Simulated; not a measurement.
# Calculations on C2H9NSi2

## 1. Relaxation

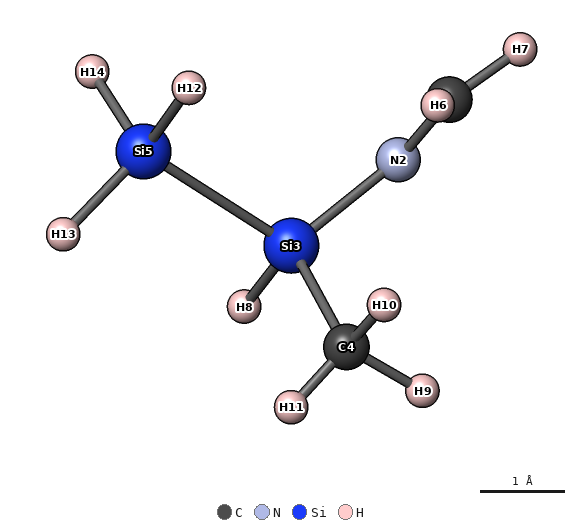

C₂H₉NSi₂, before the relaxation. The picture is a ball-and-stick view, seen at a tilt.

The run was meant to prepare an end point of a later path (torsion) calculation, from a guessed geometry; whether the relaxed structure still is that end point isn't judged here.

Theory: RKS PBE0-D4/STO-3G.

Input file:
```yaml
crystal:
  periodic: [false, false, false]
  atoms:
    - { symbol: C, position_ang: [-1.5425, -0.8281, 1.3879] }
    - { symbol: "N", position_ang: [-1.6744, -0.7359, 0.0914] }
    - { symbol: Si, position_ang: [-0.387, -0.0026, -0.8048] }
    - { symbol: C, position_ang: [-0.1298, 1.75, -0.1994] }
    - { symbol: Si, position_ang: [1.6916, -1.088, -0.5735] }
    - { symbol: H, position_ang: [-0.7487, -0.3822, 1.9779] }
    - { symbol: H, position_ang: [-2.3903, -1.2392, 1.9494] }
    - { symbol: H, position_ang: [-0.7037, 0.019, -2.2303] }
    - { symbol: H, position_ang: [-1.1529, 2.2867, -0.2477] }
    - { symbol: H, position_ang: [0.101, 1.7886, 0.8785] }
    - { symbol: H, position_ang: [0.528, 2.2941, -0.7579] }
    - { symbol: H, position_ang: [2.0747, -1.1149, 0.9049] }
    - { symbol: H, position_ang: [2.7072, -0.3113, -1.297] }
    - { symbol: H, position_ang: [1.6139, -2.4655, -1.0505] }
basis:
  gaussian: { orbitals: STO-3G }
hamiltonian:
  xc: pbe0
  dispersion: d4
relax:
  f_tol: 0.015
  max_steps: 40
```

Run as
```bash
dft run input.yaml --threads 1 --pin off --max-ram 2048MiB --backend cpu --events-out ev --progress --plain --runs-dir out
```

Predict the outcome.

Over 22 accepted moves (26 points after the start) the energy falls by 0.673 eV. The largest force component goes from 5.3 to 0.0016 eV/Å. The line search rejected the trial steps at points 3, 10, 14, 19 of the run, counted from 0. The forces were under the threshold at step 22 (counted from 0), but the run went on from there. The atom that moves furthest after the best rigid fit is H6 (1.15 Å). Largest moves by element: H 1.15 Å, N 0.55 Å, C 0.32 Å, Si 0.23 Å. Some distances before and after: Si3–Si5 2.356 → 2.250 Å, N2–Si3 1.732 → 1.818 Å, Si5–H12 1.527 → 1.443 Å, C4–H11 1.020 → 1.094 Å. Bond angles that change, for instance: N2–Si3–Si5 114.2° → 107.7°, C4–Si3–Si5 106.2° → 112.1°, H9–C4–H10 102.1° → 107.9°. Among other motions, groups turn about N2–Si3 by about 50°. Cost: 56 s on 1 thread of Intel(R) Xeon(R) 6975P-C (Granite Rapids), with other jobs on the host, peak memory 0.15 GiB.

The structure at the end:

```xyz
14

C    -1.8101   -0.6488    1.3631
N    -1.3416   -1.1408    0.2624
Si   -0.2056   -0.0903   -0.6929
C    -0.1230    1.6741   -0.0642
Si    1.8127   -1.0853   -0.6879
H    -1.6054    0.3549    1.7896
H    -2.4979   -1.2600    1.9768
H    -0.7598   -0.0693   -2.0293
H    -1.1145    2.1362   -0.0361
H     0.3044    1.7336    0.9410
H     0.5046    2.2787   -0.7263
H     2.3338   -1.1869    0.6539
H     2.7489   -0.3139   -1.4704
H     1.7405   -2.4116   -1.2506
```

The end point in the same view:

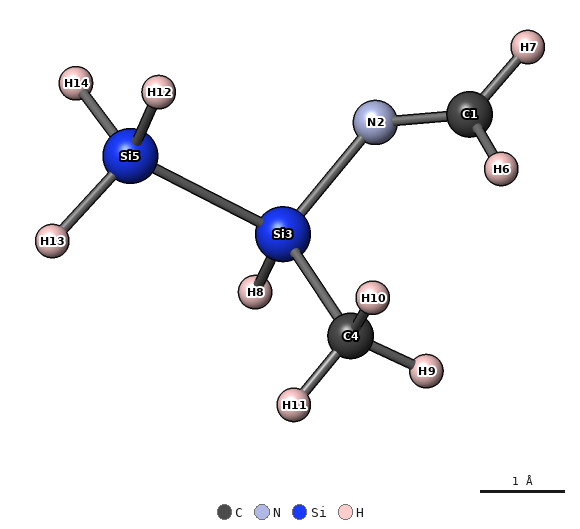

Limits of the set-up: STO-3G is a minimal basis, so the numbers are rough.

## 2. Relaxation

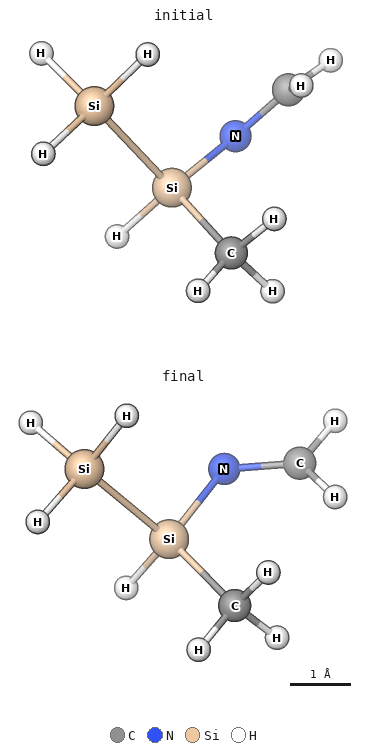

The structure of C$_{2}$H$_{9}$NSi$_{2}$ before (top) and after (bottom) a relaxation, at one scale.

A ball-and-stick model, seen at a tilt.

The run was meant to prepare an end point of a later path (torsion) calculation, from a guessed geometry; whether the relaxed structure still is that end point isn't judged here.

Theory: RKS PBE0-D4/STO-3G.

Input
```yaml
crystal:
  periodic: [false, false, false]
  atoms:
    - { symbol: C, position_ang: [-1.5425, -0.8281, 1.3879] }
    - { symbol: "N", position_ang: [-1.6744, -0.7359, 0.0914] }
    - { symbol: Si, position_ang: [-0.387, -0.0026, -0.8048] }
    - { symbol: C, position_ang: [-0.1298, 1.75, -0.1994] }
    - { symbol: Si, position_ang: [1.6916, -1.088, -0.5735] }
    - { symbol: H, position_ang: [-0.7487, -0.3822, 1.9779] }
    - { symbol: H, position_ang: [-2.3903, -1.2392, 1.9494] }
    - { symbol: H, position_ang: [-0.7037, 0.019, -2.2303] }
    - { symbol: H, position_ang: [-1.1529, 2.2867, -0.2477] }
    - { symbol: H, position_ang: [0.101, 1.7886, 0.8785] }
    - { symbol: H, position_ang: [0.528, 2.2941, -0.7579] }
    - { symbol: H, position_ang: [1.56817, -2.51376, -1.10747] }
    - { symbol: H, position_ang: [2.02448, -1.16004, 0.85554] }
    - { symbol: H, position_ang: [2.7248, -0.40016, -1.34191] }
basis:
  gaussian: { orbitals: STO-3G }
hamiltonian:
  xc: pbe0
  dispersion: d4
relax:
  f_tol: 0.015
  max_steps: 40
output:
  orbitals: {}
```

Launched with:
```bash
dft run input.yaml --threads 1 --pin off --max-ram 2048MiB --backend cpu --events-out ev --progress --plain --runs-dir out
```

Summarise the run.

The energy falls by 0.680 eV in 21 accepted moves (25 points after the start). Largest force component: 5.4 eV/Å at the start, 0.0028 eV/Å at the end. The line search rejected the trial steps at points 4, 10, 18, 19 of the run, counted from 0. The atom that moves furthest after the best rigid fit is H6 (1.13 Å). By element the largest moves are H 1.13 Å, N 0.54 Å, C 0.32 Å, Si 0.22 Å. Some distances before and after: Si3–Si5 2.356 → 2.250 Å, N2–Si3 1.732 → 1.818 Å, Si5–H12 1.527 → 1.443 Å, C4–H11 1.020 → 1.094 Å. Bond angles that change, for instance: N2–Si3–Si5 114.2° → 107.7°, C4–Si3–Si5 106.2° → 112.1°, H9–C4–H10 102.1° → 107.9°. Among other motions, groups turn about N2–Si3 by about 50°. The run took 48 s on 1 thread of Intel(R) Xeon(R) 6975P-C (Granite Rapids), on a shared host, peak memory 0.15 GiB.

Limits of the set-up: STO-3G is a minimal basis, so the numbers are rough.

## 3. Path

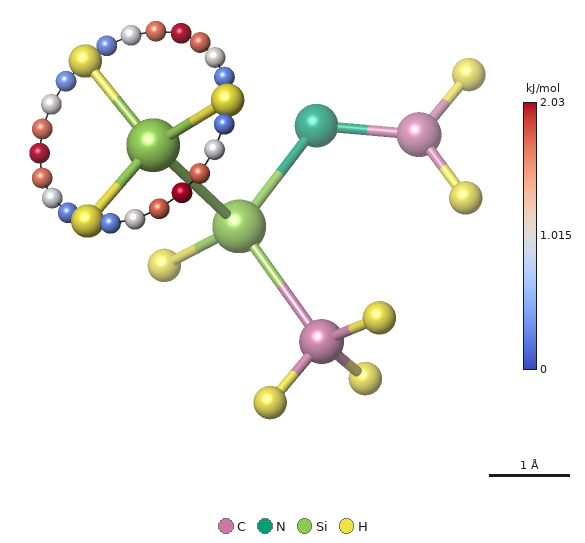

A search for the minimum-energy path of C2H9NSi2 by the nudged elastic band. Images are numbered from 0 (start) to 8 (end). The start is drawn whole; smaller spheres mark the moving atoms (H) in the later images, joined by lines and coloured by the energy of the image relative to the start. The picture is a ball-and-stick view, seen at a tilt.

All numbers below come from RKS PBE0-D4/STO-3G. Settings: 7 movable images; climbing image; force threshold 0.03 eV/Å; iteration limit 60; starting path through a guess of the saddle point.

**Describe the path and its energy.**

The motion is a rotation about the Si–Si bond by about 120°. No bond forms or breaks between the ends. The two ends have the same energy, and the highest point, image 4, lies 2.03 kJ/mol above the start. The band converged in 32 iterations. The largest component of the band force went from 5.9 to 0.023 eV/Å. The climbing image converged on the top of the path. Its vibrational analysis gives one imaginary mode (71i cm⁻¹), as a transition state must have. So low a barrier is close to what the force threshold can resolve.

Limits of the set-up: STO-3G is a minimal basis, so the numbers are rough.
